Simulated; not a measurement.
## Ga$_{2}$SbAs: single-point calculation

System: Ga$_{2}$SbAs (Cm, 4 atoms in the cell).
Method: DFT, HSE06, plane waves, PAW (unnamed code).

The structure was built on a prototype by a generator; it need not be a known phase. The run did not end well. The geometry comes from this level: r2SCAN (a point of a series of strains). It belongs to a series of runs on one base structure; here: uniaxial_x strain +2.2%. Figures and captions count atoms from 1; the log counts them from 0 in places.

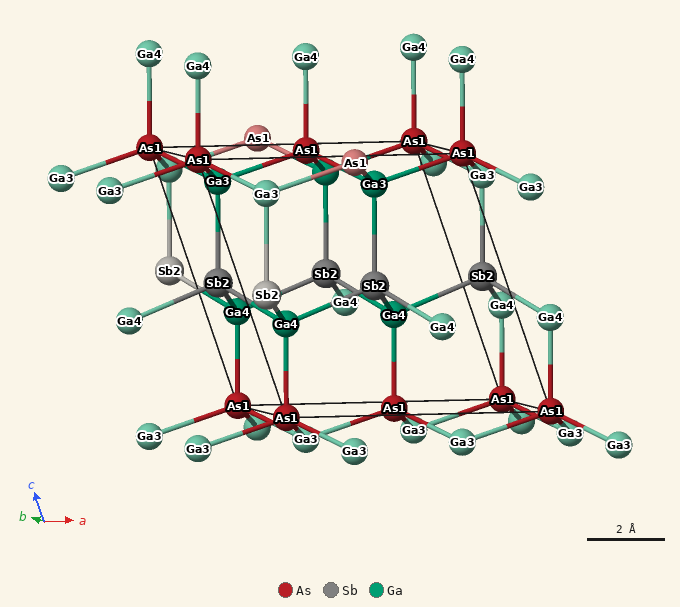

*The structure as given in the input (ball-and-stick view of the cell 2 times as large as that of the calculation, set on its symmetry axes, seen at an oblique angle; neighbours outside the cell are drawn fainter; atoms are numbered from 1 in the order of the input). An atom can appear more than once, as a periodic image.*

Near neighbours in the periodic cell (some may lie outside the picture): As has 4 Ga at 2.46 to 2.56 Å; Sb has 4 Ga at 2.61 to 2.66 Å; Ga has 3 As at 2.54 to 2.56 Å and 1 Sb at 2.66 Å; Ga has 1 As at 2.46 Å and 3 Sb at 2.61 to 2.62 Å.

**What the run reported**

- outcome: stopped at the time limit
- space group (tolerance 0.01 Å): Cm (8)
- hardware: 4 threads of Arm Neoverse N1, 54 GiB of memory available, shared host
- wall time: 99 s (CPU time 6.2 min)
- peak memory: 3 GiB

**What went wrong**

The run was cut off by its time limit, so the output is incomplete. The program warns: the exchange loop's threshold is looser than advised for the stress; the SCF threshold is looser than advised for the printed stress.

**The input**
```yaml
crystal:
  lattice:
    - [2.1354525345, 1.2068364288, 6.821454356]
    - [-2.1354525345, 1.2068364288, 6.821454356]
    - [0.0, -2.4136728575, 6.821454356]
  atoms:
    - { symbol: As, position: [0.0006553651, 0.0006553651, -0.0011360703] }
    - { symbol: Sb, position: [0.5009238633, 0.5009238633, 0.4973118128] }
    - { symbol: Ga, position: [0.629305966, 0.629305966, 0.6310064053] }
    - { symbol: Ga, position: [0.1191148054, 0.1191148054, 0.1228178519] }
kpoints:
  mp_grid: { grid: [6, 6, 6] }
  band_path:
    path:
      - [0.0, 0.0, 0.0]
      - [-0.5, -0.5, -0.5]
      - [-0.5, -0.1875332627, -0.8124667373]
      - [-0.1875332627, 0.1875332627, -0.5]
      - [0.0, 0.0, -0.5]
      - [0.0, 0.3437666313, -0.3437666313]
      - [-0.3437666313, 0.0, -0.6562333687]
      - [-0.5, 0.0, -0.5]
    npoints: 1
hamiltonian:
  xc: hse06
scf:
  occupations: { method: fermi_dirac, width: 0.02 }
  n_extra_bands: 5
output:
  forces: true
  stress: true
  eigenvalues: true
```

Launched with:
```bash
dft run input.yaml --threads 4 --pin off --max-ram 3686MiB --backend cpu --events-out ev --progress --plain --runs-dir out
```

**What the program printed**
```
Warning: output.stress: scf.convergence.dr2_threshold = 1e-7 eV (the SCF's general default) is looser than the 4e-10 eV advised for a printed stress (1e-10 eV for each atom of the cell: 4). What an SCF threshold leaves in a stress goes as its square root, and in the free energy as the threshold itself, and one threshold admits the most on a small cell: of the crystals measured, under no hybrid functional and no lock of the moments, on runs that ended without the residual-converged pass, on stresses that held no estimate of that error, the worst erred by over 100 MPa in a component at 1e-7 eV an atom and by under 5 at 1e-10. Set scf.convergence.dr2_threshold to 4e-10 eV or tighter. The threshold is an SCF's pass mark: one that does not reach it within its budget of iterations ends unconverged, or closes short of it on a stop that the run arms, and scf.convergence.dr2_threshold's page says what that costs each kind of run
Warning: output.stress: scf.exx.energy_threshold = 1e-6 eV is looser than the 4e-8 eV advised for a stress under a hybrid functional (1e-8 eV for each atom of the cell: 4). Every SCF of the exchange loop can meet its threshold on dr2 while the loop round them stops early: no threshold on dr2 bounds what that leaves in the stress. Set scf.exx.energy_threshold to 4e-8 eV or tighter. The threshold is the loop's pass mark: a loop that does not reach it within its budget of cycles ends unconverged, and scf.exx.energy_threshold's page has the law
basis.fft_grid_basis auto: the FFT boxes are laid along the combinations [[1, 0, -1], [0, 1, -1], [0, 0, 1]] of the cell's own vectors, 4.203, 4.203 and 7.236 Å long. The dense box has 30×30×50 points. Along the cell's own vectors, as sized, it would have 50×50×50, 2.78 times as many. basis.fft_grid_basis: typed keeps the cell's own vectors: state it where this run's energies or levels are differenced outside the engine with another run's, or held beside a run that keeps those vectors.
scf.n_extra_bands = 5 over 28 filled bands (N_el = 56.0): the run solves 33 bands
Engine: dft, aarch64-unknown-linux-gnu
Pseudopotentials: kind: paw
Pseudopotential: As, paw, valence charge 15, recommended cutoff 420 eV (normal), As.paw
Pseudopotential: Sb, paw, valence charge 15, recommended cutoff 420 eV (normal), Sb.paw
Pseudopotential: Ga, paw, valence charge 13, recommended cutoff 420 eV (normal), Ga.paw
Functional definition: HSE06
  parameter a = 0.25
  parameter omega = 0.11/bohr
  exchange = pbe_x - a*pbe_x_sr(omega) + a*exact_x_sr(omega)
  correlation = pbe_c
Crystal: 4 atoms, lattice volume = 105.479 Å³
Basis set: ecut = 420 eV, 2021 PW (Γ), FFT grids on a1−a3, a2−a3, a3, exchange–correlation on 60×60×100 points (8 copies of the dense FFT grid, shifted against one another)
Bands: 33, of which v1, the nominal top of the filled ones, is band 28 counted from 1 (27 counted from 0)
Symmetry: 2 space group operations
Space group: Cm (ITA 8), of the structure as read, at distance tolerance 4.7e-5 Å
k-points: 68 of 216 (time reversal used)
Non-local potential: As, projectors of the file, l = 0: 2, l = 1: 2, l = 2: 3, l = 3: 1
Non-local potential: Sb, projectors of the file, l = 0: 2, l = 1: 2, l = 2: 2, l = 3: 2
Non-local potential: Ga, projectors of the file, l = 0: 2, l = 1: 2, l = 2: 3, l = 3: 1
PAW form: soft (Blöchl's): semilocal exchange-correlation on the pseudo side does not see the compensation charge
PAW frozen core: As, regenerated for the run's functional, and the local potential with it (the file was generated under x = pbe(κ = 0.804, μ = 0.2195149727645171), c = pbe(β = 0.06672455060314922))
PAW frozen core: Sb, regenerated for the run's functional, and the local potential with it (the file was generated under x = pbe(κ = 0.804, μ = 0.2195149727645171), c = pbe(β = 0.06672455060314922))
PAW frozen core: Ga, regenerated for the run's functional, and the local potential with it (the file was generated under x = pbe(κ = 0.804, μ = 0.2195149727645171), c = pbe(β = 0.06672455060314922))
PAW one-centre angular grid: As, 590 points (default); XC on 64 Gauss nodes
PAW one-centre angular grid: Sb, 590 points (default); XC on 64 Gauss nodes
PAW one-centre angular grid: Ga, 590 points (default); XC on 64 Gauss nodes
Initial density: superposition of atomic densities (neutral atoms: chi_scale 0, normalization atom), corrected by the library's trained network
Initial wavefunctions: pseudopotential atomic-orbital guess
Functional: x = pbe(κ = 0.804, μ = 0.2195149727645171), c = pbe(β = 0.06672455060314922), warm-up for x = pbe(κ = 0.804, μ = 0.2195149727645171) + 0.25 (exact − pbe) at short range (hse, ω = 0.20786987370883472 Å⁻¹), c = pbe(β = 0.06672455060314922); HSE06 as pw.x's `hse` composes it (authors' and Libxc's form: `xc: wpbeh`)
SCF iter   1: F=—  HF=-18907.529205 eV  |F-HF|=—  |Δ(HF+E_count)|=         —  Δρ=1.97e-3  dr2=1.35e-2  ethr=1.77e-3  ⟨swp⟩=7.0  Hψ=8610  notcnv=0
preconditioner: auto → none  [insulator: Δε(μ)=0.105 eV  Ē_g=13.723 eV  σ=0.020 eV  W_gap=0.86  n_scr=28 (ndim 8)  ℏωp=21.7 eV  f_vac=0.096  D(μ)=0.15/eV (n_scr^D=0)]
SCF iter   2: F=—  HF=-18907.528108 eV  |F-HF|=—  |Δ(HF+E_count)|=   1.10e-3  Δρ=1.11e-3  dr2=5.12e-3  ethr=2.41e-5  ⟨swp⟩=5.6  Hψ=6747  notcnv=0  defer=31
iter 3 solved again at ethr=3.79e-7 eV; its pass at ethr=9.15e-6 eV (dr2=2.12e-4 eV) is discarded
SCF iter   3: F=—  HF=-18907.526852 eV  |F-HF|=—  |Δ(HF+E_count)|=   1.26e-3  Δρ=3.76e-4  dr2=2.15e-4  ethr=3.79e-7  ⟨swp⟩=4.0  Hψ=10874  notcnv=0  defer=1
SCF iter   4: F=—  HF=-18907.526940 eV  |F-HF|=—  |Δ(HF+E_count)|=   8.77e-5  Δρ=1.32e-4  dr2=3.60e-5  ethr=3.79e-7  ⟨swp⟩=3.1  Hψ=4647  notcnv=0  defer=1
SCF iter   5: F=—  HF=-18907.526952 eV  |F-HF|=—  |Δ(HF+E_count)|=   1.21e-5  Δρ=4.73e-5  dr2=3.63e-6  ethr=6.43e-8  ⟨swp⟩=3.3  Hψ=4939  notcnv=0
SCF iter   6: F=—  HF=-18907.526954 eV  |F-HF|=—  |Δ(HF+E_count)|=   2.16e-6  Δρ=2.45e-5  dr2=5.04e-7  ethr=6.49e-9  ⟨swp⟩=3.7  Hψ=5342  notcnv=0
SCF iter   7: F=—  HF=-18907.526955 eV  |F-HF|=—  |Δ(HF+E_count)|=   5.18e-7  Δρ=8.21e-6  dr2=5.43e-8  ethr=9.01e-10  ⟨swp⟩=3.3  Hψ=5163  notcnv=0
SCF iter   8: F=—  HF=-18907.526955 eV  |F-HF|=—  |Δ(HF+E_count)|=   1.00e-7  Δρ=2.23e-6  dr2=5.35e-9  ethr=9.69e-11  ⟨swp⟩=4.0  Hψ=5849  notcnv=0
SCF iter   9: F=-18907.526955 eV  HF=-18907.526955 eV  |F-HF|=1.24e-10  |Δ(HF+E_count)|=   8.19e-9  Δρ=8.07e-7  dr2=4.39e-10  ethr=9.55e-12  ⟨swp⟩=4.0  Hψ=5731  notcnv=0
SCF 1 converged in 9 iterations: F = -18907.526955 eV  dr2 = 4.39e-10
  greatest PAW one-centre occupation: 0.999 electrons in one spin orbital (limit 2), on the As atom at site 0 (counted from 0), in its partial waves of l = 2
Initial density: handed on by an earlier stage of this run
Initial wavefunctions: those handed on with the density
Functional: x = pbe(κ = 0.804, μ = 0.2195149727645171) + 0.25 (exact − pbe) at short range (hse, ω = 0.20786987370883472 Å⁻¹), c = pbe(β = 0.06672455060314922); HSE06 as pw.x's `hse` composes it (authors' and Libxc's form: `xc: wpbeh`)
Exchange kernel: α = 0.2500, screened, ω = 0.2079 Å⁻¹, Wigner–Seitz truncation, v(0) = 1046.8665 eV·Å³, q-mesh 6×6×6, nearest image of the exchange supercell L = 25.22 Å, pair-density grid 18×18×30, without the augmentation charges, whose exchange is taken in its separable form by FFT convolution over the k-point mesh (sized by the pseudopotential files, 25×25×48 at the most), smooth part of the exact exchange by density-matrix convolution
Frozen-core exchange: fock
iter 1 solved again at ethr=4.73e-5 eV; its pass at ethr=1.00e-1 eV (dr2=2.65e-2 eV) is discarded
SCF iter   1: F=—  HF=-18914.106855 eV  |F-HF|=—  |Δ(HF+E_count)|=         —  Δρ=1.20e-2  dr2=5.91e-2  ethr=4.73e-5  ⟨swp⟩=4.9  Hψ=12981  notcnv=0
eigensolver tolerance schedule calibrated: the retry pair's looser diagonalisation under-reported the residual by θ = 0.51 (0.15/decade); ethr = c·dr2/N_el runs at the constant in force after the calibration composes with the one it found (an armed cap, an earlier calibration), c = 4.3e-2
preconditioner: auto → none  [insulator: Δε(μ)=0.111 eV  Ē_g=16.286 eV  σ=0.020 eV  W_gap=0.87  n_scr=28 (ndim 8)  ℏωp=21.7 eV  f_vac=0.089  D(μ)=0.07/eV (n_scr^D=0)]
SCF iter   2: F=—  HF=-18914.073468 eV  |F-HF|=—  |Δ(HF+E_count)|=   3.34e-2  Δρ=2.72e-3  dr2=5.74e-3  ethr=4.13e-5  ⟨swp⟩=4.0  Hψ=7095  notcnv=0
SCF iter   3: F=—  HF=-18914.092967 eV  |F-HF|=—  |Δ(HF+E_count)|=   1.95e-2  Δρ=3.05e-3  dr2=3.42e-3  ethr=2.73e-6  ⟨swp⟩=4.1  Hψ=7659  notcnv=0
SCF iter   4: F=—  HF=-18914.092610 eV  |F-HF|=—  |Δ(HF+E_count)|=   3.57e-4  Δρ=1.06e-3  dr2=5.76e-4  ethr=2.47e-6  ⟨swp⟩=3.0  Hψ=4858  notcnv=0
SCF iter   5: F=—  HF=-18914.092647 eV  |F-HF|=—  |Δ(HF+E_count)|=   3.74e-5  Δρ=9.52e-5  dr2=8.72e-5  ethr=2.87e-7  ⟨swp⟩=3.0  Hψ=5299  notcnv=0
SCF iter   6: F=—  HF=-18914.093139 eV  |F-HF|=—  |Δ(HF+E_count)|=   4.91e-4  Δρ=2.19e-4  dr2=2.32e-5  ethr=3.27e-8  ⟨swp⟩=4.6  Hψ=7465  notcnv=0
SCF iter   7: F=-18914.093125 eV  HF=-18914.093125 eV  |F-HF|=1.58e-7  |Δ(HF+E_count)|=   1.35e-5  Δρ=1.79e-5  dr2=1.26e-6  ethr=1.71e-8  ⟨swp⟩=4.0  Hψ=6128  notcnv=0
SCF 2 stopped early in 7 iterations: F = -18914.093125 eV  dr2 = 1.26e-6
```

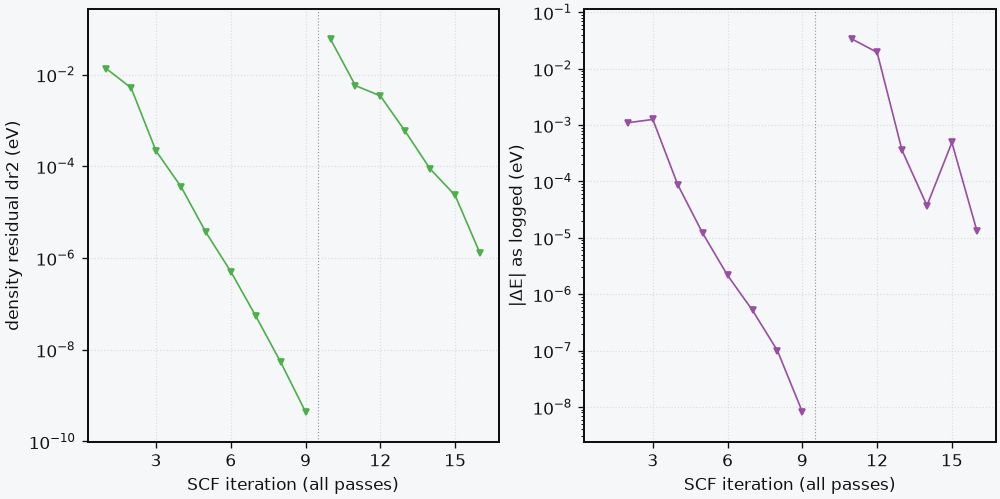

*Convergence of the self-consistent field: density residual dr2 and size of the energy change against the SCF iteration. The run starts with a semilocal functional; after that each stretch between dotted lines is one SCF of the hybrid functional between two exact rebuilds of the exchange operator by the outer loop. Early passes are stopped at a loose threshold.*

The passes take 9 and 7 iterations.

```
  Residual-converged pass: ⟨swp⟩=4.0  Hψ=5874  notcnv=0  max |occ|·‖R‖ = 6.4e-6 eV (tolerance 6.7e-6 eV)  dr2=1.27e-6  dr2_onsite=3.33e-8  max |Δocc| = 1.8e-9
```
